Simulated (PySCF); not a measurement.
**4-pentyne-2-one: runs on many settings**

Aim: see how 4-pentyne-2-one (`C#CCC(C)=O`) answers to the choice of functional, basis, grid and SCF options.

Computed with PySCF 2.14.0, with density-fitted response routines of our own, on a single molecule in the gas phase. Atoms count from 0, in the outputs and in this text.

## (1) Starting geometry

12 atoms, charge 0, multiplicity 1; geometry from: GFN2-xTB.

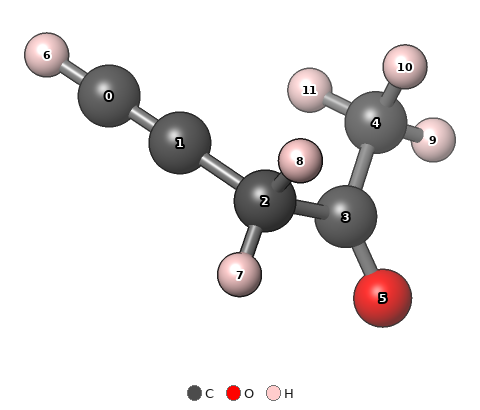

As it starts; carbon dark grey, oxygen red, hydrogen pink, atoms numbered.

## (2) Shielding tensors: revPBE/pcSseg-1

Job settings and geometry (Å):

```
{"job": {"kind": "nmr", "xc": "revPBE", "basis": "pcSseg-1", "pop": true}, "charge": 0, "multiplicity": 1}
C      2.076940    -0.605449     1.108014
C      1.393258     0.082895     0.407516
C      0.569128     0.898475    -0.457601
C     -0.687031     0.174239    -0.931249
C     -1.464838    -0.512834     0.156744
O     -1.023820     0.186091    -2.085308
H      2.683927    -1.199263     1.723438
H      1.146178     1.214735    -1.330631
H      0.250077     1.792245     0.089074
H     -2.340119    -1.004378    -0.259337
H     -1.775158     0.216023     0.903018
H     -0.827343    -1.243463     0.650295
```

Method: GIAO revPBE/pcSseg-1 NMR shielding, non-relativistic, gas phase.

On the command line:

```bash
> OMP_NUM_THREADS=1 python probes_run.py task.json out
```

This one command runs all jobs of the session in turn.

The program printed:

```text
coarse grid: 10240 points
cycle   1  E = -268.9558968235  dE =  7.429e-01  |g| = 9.137e-01  |ddm| = 3.302e+00
cycle   2  E = -268.1200554820  dE =  8.358e-01  |g| = 2.169e+00  |ddm| = 3.743e+00
cycle   3  E = -269.0852607048  dE = -9.652e-01  |g| = 4.343e-01  |ddm| = 3.254e+00
cycle   4  E = -269.1274084863  dE = -4.215e-02  |g| = 1.215e-01  |ddm| = 4.553e-01
cycle   5  E = -269.1260266007  dE =  1.382e-03  |g| = 1.421e-01  |ddm| = 1.626e-01
cycle   6  E = -269.1309968208  dE = -4.970e-03  |g| = 1.764e-02  |ddm| = 1.009e-01
cycle   7  E = -269.1310685781  dE = -7.176e-05  |g| = 5.264e-03  |ddm| = 1.851e-02
cycle   8  E = -269.1310753746  dE = -6.797e-06  |g| = 8.585e-04  |ddm| = 6.465e-03
final grid: 99480 points
cycle   9  E = -269.1892653116  dE =  1.373e-05  |g| = 2.135e-02  |ddm| = 4.743e-02
cycle  10  E = -269.1886508306  dE =  6.145e-04  |g| = 6.010e-02  |ddm| = 6.093e-02
cycle  11  E = -269.1893487083  dE = -6.979e-04  |g| = 5.555e-03  |ddm| = 4.858e-02
cycle  12  E = -269.1893551967  dE = -6.488e-06  |g| = 1.761e-03  |ddm| = 4.990e-03
cycle  13  E = -269.1893559366  dE = -7.398e-07  |g| = 4.863e-04  |ddm| = 1.504e-03
cycle  14  E = -269.1893559951  dE = -5.857e-08  |g| = 7.969e-05  |ddm| = 5.040e-04
cycle  15  E = -269.1893559967  dE = -1.551e-09  |g| = 1.912e-05  |ddm| = 9.489e-05
cycle  16  E = -269.1893559968  dE = -8.129e-11  |g| = 5.351e-06  |ddm| = 2.101e-05
converged SCF energy = -269.1893559968

GIAO shielding tensors (ppm)
atom      isotropic    diamagn.    paramagn.     s11        s22        s33       span
  0 C      108.115     254.483    -146.368     39.462     41.311    243.571    204.108
  1 C      101.117     264.992    -163.874      0.823     13.172    289.357    288.534
  2 C      145.040     250.055    -105.014    124.551    138.667    171.902     47.351
  3 C      -19.673     248.466    -268.139   -102.858    -46.666     90.504    193.362
  4 C      153.391     252.006     -98.615    133.168    142.077    184.929     51.760
  5 O     -343.513     397.146    -740.659   -917.589   -403.899    290.950   1208.539
  6 H       30.130      34.947      -4.818     25.431     25.588     39.370     13.939
  7 H       28.622      28.290       0.332     24.579     28.298     32.988      8.409
  8 H       28.389      28.591      -0.202     25.982     26.974     32.211      6.229
  9 H       30.039      29.149       0.890     27.223     28.215     34.679      7.456
 10 H       29.561      30.090      -0.529     26.585     29.374     32.724      6.139
 11 H       28.144      30.736      -2.592     23.354     29.794     31.285      7.930
```

Run time: 14 s. Hardware: 1 thread of Arm Neoverse V2, shared host.

Shifts follow as δ = σ(reference) − σ, with reference shieldings (ppm) from runs at the same level and on the same kind of geometry: 1H TMS 31.77, 13C TMS 182.7, 17O H2O 334.0. The references are single molecules in the gas phase, so shifts against H2O, NH3, PH3, H3PO4 or CFCl3 are not on the usual liquid scales and can be off by tens of ppm. Atoms listed in one row are averaged.

```tsv
atoms	environment	σ (ppm)	δ (ppm)
C3	ketone carbonyl carbon	-19.7	202.4
C1	alkyne carbon	101.1	81.6
C0	terminal alkyne carbon	108.1	74.6
C2	sp3 CH2 α to a carbonyl	145.0	37.7
C4	methyl carbon α to a carbonyl	153.4	29.3
H7, H8	hydrogen on an sp3 CH2 α to a carbonyl	28.51	3.26
H9, H10, H11	hydrogen on a methyl carbon α to a carbonyl	29.25	2.52
H6	hydrogen on a terminal alkyne carbon	30.13	1.64
O5	ketone oxygen	-343.5	677.5
```

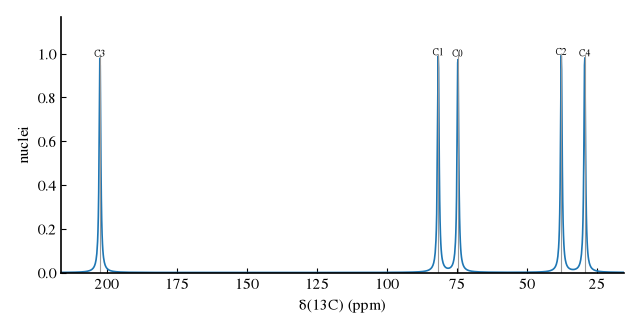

13C lines at the computed shifts, without couplings. Lines are broadened to a width of 0.69 ppm (Lorentzian).

Charges from the same density, by scheme (e):

```tsv
atoms	Mulliken	IAO	Hirshfeld	ESP fit
C0	-0.35	-0.24	-0.11	-0.57
C1	0.18	-0.03	-0.04	0.24
C2	-0.10	-0.33	-0.05	-0.54
C3	0.11	0.39	0.17	0.78
C4	-0.19	-0.47	-0.11	-0.60
O5	-0.31	-0.37	-0.21	-0.50
```

Mulliken charges:

```tsv
atom	value (e)
C0	-0.35
C1	0.18
C2	-0.10
C3	0.11
C4	-0.19
O5	-0.31
H6	-0.01
H7	0.15
H8	0.15
H9	0.11
H10	0.12
H11	0.14
```

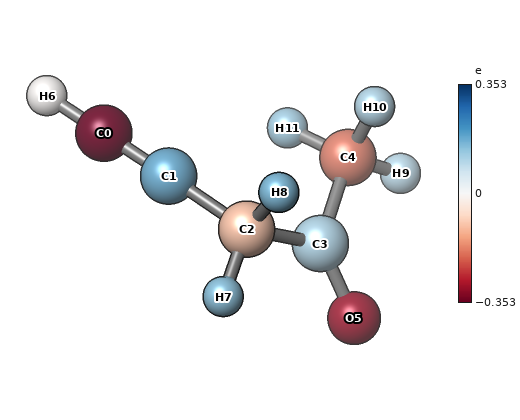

Mulliken charges, as colours on the atoms.

Mayer bond orders: C0–C1 2.46, C1–C2 1.06, C2–C3 0.96, C3–C4 1.01, C3–O5 2.06.

## (3) Indirect couplings: B97-D/def2-TZVP

The job, as its differences from that of step 2:

```diff
@@ -1,2 +1,2 @@
-{"job": {"kind": "nmr", "xc": "revPBE", "basis": "pcSseg-1", "pop": true}, "charge": 0, "multiplicity": 1}
+{"job": {"kind": "j", "xc": "B97-D", "basis": "def2-TZVP", "scf": {"damp": 2.0, "max_cycle": 64}}, "charge": 0, "multiplicity": 1}
 C      2.076940    -0.605449     1.108014
```

With the program's defaults for keys left out, this is: B97-D/def2-TZVP indirect spin-spin coupling, non-relativistic, gas phase.

The program printed:

```text
damping 2.00 in the first 6 cycles
final grid: 99480 points
cycle   1  E = -269.0004807853  dE =  7.417e-01  |g| = 9.869e-01  |ddm| = 3.351e+00
cycle   2  E = -267.2541837098  dE =  1.746e+00  |g| = 3.219e+00  |ddm| = 1.684e+00
cycle   3  E = -252.8264349234  dE =  1.443e+01  |g| = 9.052e+00  |ddm| = 5.330e+00
cycle   4  E = -191.4563173660  dE =  6.137e+01  |g| = 1.699e+01  |ddm| = 7.053e+01
cycle   5  E = 25.2492790474  dE =  2.167e+02  |g| = 2.677e+01  |ddm| = 2.025e+02
cycle   6  E = -140.5162878584  dE = -1.658e+02  |g| = 1.706e+01  |ddm| = 2.675e+02
cycle   7  E = -105.6644700614  dE =  3.485e+01  |g| = 1.987e+01  |ddm| = 1.628e+02
cycle   8  E = -225.0086487174  dE = -1.193e+02  |g| = 8.899e+00  |ddm| = 2.556e+02
cycle   9  E = -159.7114633092  dE =  6.530e+01  |g| = 1.673e+01  |ddm| = 2.363e+02
cycle  10  E = -235.5415215208  dE = -7.583e+01  |g| = 8.588e+00  |ddm| = 1.638e+01
cycle  11  E = -268.3210196612  dE = -3.278e+01  |g| = 2.094e+00  |ddm| = 1.062e+01
cycle  12  E = -268.3597583036  dE = -3.874e-02  |g| = 1.932e+00  |ddm| = 2.786e+01
cycle  13  E = -269.1182996044  dE = -7.585e-01  |g| = 6.148e-01  |ddm| = 2.751e+01
cycle  14  E = -269.1885553505  dE = -7.026e-02  |g| = 2.102e-01  |ddm| = 7.644e-01
cycle  15  E = -269.1985058055  dE = -9.950e-03  |g| = 9.329e-02  |ddm| = 4.012e-01
cycle  16  E = -269.2003654861  dE = -1.860e-03  |g| = 2.715e-02  |ddm| = 9.317e-02
cycle  17  E = -269.2004905796  dE = -1.251e-04  |g| = 1.415e-02  |ddm| = 3.665e-02
cycle  18  E = -269.2005332827  dE = -4.270e-05  |g| = 6.171e-03  |ddm| = 1.909e-02
cycle  19  E = -269.2005426034  dE = -9.321e-06  |g| = 7.780e-04  |ddm| = 5.392e-03
cycle  20  E = -269.2005427190  dE = -1.157e-07  |g| = 3.904e-04  |ddm| = 1.731e-03
cycle  21  E = -269.2005427582  dE = -3.919e-08  |g| = 6.466e-05  |ddm| = 9.611e-04
cycle  22  E = -269.2005427591  dE = -9.251e-10  |g| = 1.934e-05  |ddm| = 9.712e-05
converged SCF energy = -269.2005427591

Indirect spin-spin couplings (Hz)
  i      j    bonds     total        FC       PSO       DSO        SD
  0 C    1 C    1    197.276   190.995     6.194     0.087         -
  0 C    2 C    2     11.709    11.988    -0.139    -0.140         -
  0 C    3 C    3      3.099     3.071     0.065    -0.038         -
  0 C    4 C    4      0.281     0.320    -0.017    -0.022         -
  0 C    6 H    1    232.524   232.697    -0.664     0.491         -
  0 C    7 H    3      4.511     4.322     0.627    -0.438         -
  0 C    8 H    3      4.740     4.511     0.673    -0.444         -
  0 C   10 H    5     -0.169    -0.093     0.059    -0.135         -
  1 C    2 C    1     71.777    73.193    -1.649     0.232         -
  1 C    3 C    2     -5.352    -5.220    -0.205     0.073         -
  1 C    4 C    3     -0.201    -0.192    -0.050     0.040         -
  1 C    5 O    3     -0.800    -0.789    -0.049     0.038         -
  1 C    6 H    2     43.434    39.442     5.209    -1.217         -
  1 C    7 H    2    -11.163   -11.070    -0.008    -0.085         -
  1 C    8 H    2    -14.893   -14.797    -0.024    -0.071         -
  1 C    9 H    4      0.502     0.542     0.226    -0.266         -
  1 C   10 H    4     -0.302    -0.343    -0.007     0.048         -
  1 C   11 H    4      0.923     0.841    -0.333     0.415         -
  2 C    3 C    1     38.882    40.104    -1.508     0.286         -
  2 C    4 C    2     21.347    21.617    -0.274     0.004         -
  2 C    5 O    2     -0.738    -2.211     1.441     0.032         -
  2 C    6 H    3      3.255     3.282     0.461    -0.487         -
  2 C    7 H    1    124.043   122.188     0.935     0.920         -
  2 C    8 H    1    115.471   113.330     1.209     0.932         -
  2 C    9 H    3      4.598     4.708     0.325    -0.436         -
  2 C   10 H    3     -0.417    -0.414    -0.043     0.039         -
  2 C   11 H    3     -0.424    -0.392    -0.044     0.011         -
  3 C    4 C    1     44.894    46.659    -2.019     0.254         -
  3 C    5 O    1     42.803    25.762    17.112    -0.071         -
  3 C    6 H    4     -2.189    -2.108     0.133    -0.214         -
  3 C    7 H    2     -7.844    -7.577    -0.288     0.021         -
  3 C    8 H    2     -7.537    -7.603    -0.050     0.117         -
  3 C    9 H    2     -7.194    -6.768    -0.377    -0.049         -
  3 C   10 H    2     -6.309    -6.172    -0.175     0.039         -
  3 C   11 H    2     -7.114    -6.994    -0.187     0.066         -
  4 C    5 O    2      0.105    -1.640     1.699     0.046         -
  4 C    7 H    3      2.393     2.508     0.347    -0.462         -
  4 C    8 H    3     -0.515    -0.510     0.047    -0.052         -
  4 C    9 H    1    120.276   118.349     1.238     0.688         -
  4 C   10 H    1    111.898   109.664     1.516     0.718         -
  4 C   11 H    1    115.280   113.204     1.343     0.733         -
  5 O    7 H    3     -0.906    -1.478     0.566     0.007         -
  5 O    8 H    3     -0.236    -0.516     0.061     0.220         -
  5 O    9 H    3     -1.061    -1.724     0.625     0.038         -
  5 O   10 H    3     -0.595    -1.102     0.237     0.271         -
  5 O   11 H    3     -0.693    -1.203     0.238     0.271         -
  6 H    7 H    4     -3.419    -3.123     1.265    -1.561         -
  6 H    8 H    4     -3.701    -3.414     1.295    -1.582         -
  6 H    9 H    6     -0.212    -0.008     0.733    -0.937         -
  6 H   10 H    6     -0.171     0.006     0.561    -0.738         -
  6 H   11 H    6     -0.202    -0.106    -0.052    -0.044         -
  7 H    8 H    2    -15.878   -15.794     2.048    -2.132         -
  7 H    9 H    4      1.598     1.979     1.464    -1.845         -
  7 H   10 H    4      0.212     0.538     1.336    -1.662         -
  7 H   11 H    4     -0.500    -0.187     1.231    -1.543         -
  8 H    9 H    4     -0.477    -0.169     1.222    -1.529         -
  8 H   10 H    4      0.874     0.661    -0.854     1.067         -
  9 H   10 H    2    -11.858   -11.655     2.432    -2.634         -
  9 H   11 H    2    -11.592   -11.374     2.384    -2.602         -
 10 H   11 H    2    -16.850   -16.746     2.241    -2.345         -
```

Wall time 36 s (1 thread of Arm Neoverse V2, shared host).

Despite a damping factor outside the range 0 to 1, the SCF converged in 22 cycles.

The basis is not made for couplings: without tight functions at the nuclei these values are rough.

Couplings of 1 Hz or more, nine at most for each number of bonds, with means over like pairs (isotopes 13C, 1H, 17O):

```tsv
pair	bonds	J (Hz)	Fermi contact (Hz)
C0–H6	1	232.5	232.7
C0–C1	1	197.3	191.0
C2–H7	1	119.8	117.8
C4–H9	1	115.8	113.7
C1–C2	1	71.8	73.2
C3–C4	1	44.9	46.7
C3–O5	1	42.8	25.8
C2–C3	1	38.9	40.1
C1–H6	2	43.4	39.4
C2–C4	2	21.3	21.6
H7–H8	2	-15.9	-15.8
H9–H10	2	-13.4	-13.3
C1–H7	2	-13.0	-12.9
C0–C2	2	11.7	12.0
C3–H7	2	-7.7	-7.6
C3–H9	2	-6.9	-6.6
C1–C3	2	-5.4	-5.2
C0–H7	3	4.6	4.4
C2–H6	3	3.3	3.3
C0–C3	3	3.1	3.1
C2–H9	3	1.3	1.3
H6–H7	4	-3.6	-3.3
C3–H6	4	-2.2	-2.1
```

The spin-dipole term was not solved, so all couplings lack that part.

The response was solved for the nuclei of C, H alone, so couplings that need other nuclei can be missing.

Quadrupole couplings from the field gradients of the same density:

```tsv
atom	isotope	eQq/h (MHz)	η
O5	17O	11.3	0.51
```

Joined with the shifts from before (revPBE/pcSseg-1, unscaled), the couplings predict the line list below for 600 MHz.

1H NMR δ 3.26 (d, J = 3.6 Hz, 2H), 2.52 (s, 3H), 1.64 (t, J = 3.6 Hz, 1H). The letters are first-order; like nuclei with unlike couplings give more lines.

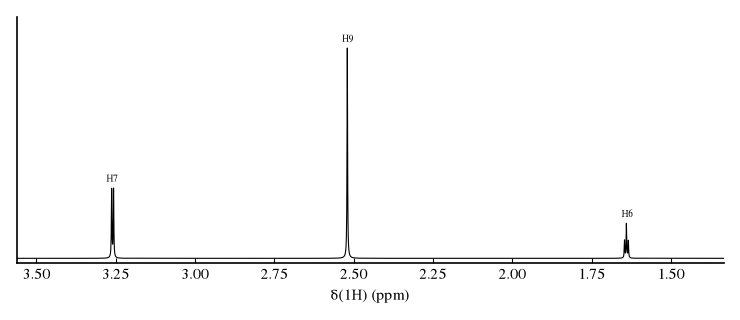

Simulated proton spectrum at 600 MHz, by exact diagonalisation of each spin system; lines 1.2 Hz wide, exchangeable protons uncoupled.

## (4) NMR shieldings: revPBE/pcSseg-1

The job, as its differences from that of step 3:

```diff
@@ -1,2 +1,2 @@
-{"job": {"kind": "j", "xc": "B97-D", "basis": "def2-TZVP", "scf": {"damp": 2.0, "max_cycle": 64}}, "charge": 0, "multiplicity": 1}
+{"job": {"kind": "nmr", "xc": "revPBE", "basis": "pcSseg-1", "pop": true, "scf": {"guess": "sap", "conv": 1e-11}}, "charge": 0, "multiplicity": 1}
 C      2.076940    -0.605449     1.108014
```

Level: GIAO revPBE/pcSseg-1 NMR shielding, non-relativistic, gas phase.

The program printed:

```text
final grid: 99480 points
cycle   1  E = -256.3485605769  dE =  1.003e+01  |g| = 5.841e+00  |ddm| = 4.225e+01
cycle   2  E = -229.0594233012  dE =  2.729e+01  |g| = 1.080e+01  |ddm| = 4.293e+01
cycle   3  E = -263.5907521721  dE = -3.453e+01  |g| = 3.264e+00  |ddm| = 7.005e+00
cycle   4  E = -249.5534848647  dE =  1.404e+01  |g| = 5.614e+00  |ddm| = 1.973e+01
cycle   5  E = -268.7735869928  dE = -1.922e+01  |g| = 1.263e+00  |ddm| = 1.898e+01
cycle   6  E = -268.7984213536  dE = -2.483e-02  |g| = 1.274e+00  |ddm| = 1.910e+00
cycle   7  E = -269.1488806669  dE = -3.505e-01  |g| = 4.016e-01  |ddm| = 9.834e-01
cycle   8  E = -269.1839404928  dE = -3.506e-02  |g| = 1.365e-01  |ddm| = 3.607e-01
cycle   9  E = -269.1857430080  dE = -1.803e-03  |g| = 1.369e-01  |ddm| = 2.057e-01
cycle  10  E = -269.1886181610  dE = -2.875e-03  |g| = 5.907e-02  |ddm| = 1.321e-01
cycle  11  E = -269.1892881956  dE = -6.700e-04  |g| = 1.591e-02  |ddm| = 6.452e-02
cycle  12  E = -269.1893534578  dE = -6.526e-05  |g| = 3.225e-03  |ddm| = 1.555e-02
cycle  13  E = -269.1893558657  dE = -2.408e-06  |g| = 7.189e-04  |ddm| = 3.926e-03
cycle  14  E = -269.1893559796  dE = -1.139e-07  |g| = 2.489e-04  |ddm| = 9.359e-04
cycle  15  E = -269.1893559944  dE = -1.476e-08  |g| = 9.643e-05  |ddm| = 3.776e-04
cycle  16  E = -269.1893559967  dE = -2.341e-09  |g| = 1.382e-05  |ddm| = 1.302e-04
cycle  17  E = -269.1893559968  dE = -4.457e-11  |g| = 4.788e-06  |ddm| = 2.245e-05
cycle  18  E = -269.1893559968  dE = -5.116e-12  |g| = 2.259e-06  |ddm| = 7.190e-06
converged SCF energy = -269.1893559968

GIAO shielding tensors (ppm)
atom      isotropic    diamagn.    paramagn.     s11        s22        s33       span
  0 C      108.115     254.483    -146.369     39.462     41.311    243.571    204.109
  1 C      101.117     264.992    -163.874      0.823     13.172    289.357    288.534
  2 C      145.040     250.055    -105.015    124.551    138.667    171.902     47.351
  3 C      -19.673     248.466    -268.140   -102.858    -46.666     90.504    193.363
  4 C      153.392     252.006     -98.614    133.169    142.077    184.929     51.760
  5 O     -343.511     397.146    -740.657   -917.585   -403.898    290.951   1208.536
  6 H       30.130      34.947      -4.818     25.431     25.588     39.370     13.939
  7 H       28.621      28.290       0.332     24.579     28.298     32.988      8.409
  8 H       28.389      28.591      -0.202     25.982     26.974     32.211      6.229
  9 H       30.039      29.149       0.890     27.223     28.215     34.679      7.456
 10 H       29.561      30.090      -0.529     26.585     29.374     32.724      6.139
 11 H       28.144      30.736      -2.592     23.354     29.794     31.285      7.930
```

It took 16 s on 1 thread of Arm Neoverse V2, shared host.

Key values: δ C3 202.4, C1 81.6, C0 74.6, C2 37.7, H7 3.26, H9 2.52 ppm (means over like atoms).

(Continued in part 2 of 2.)
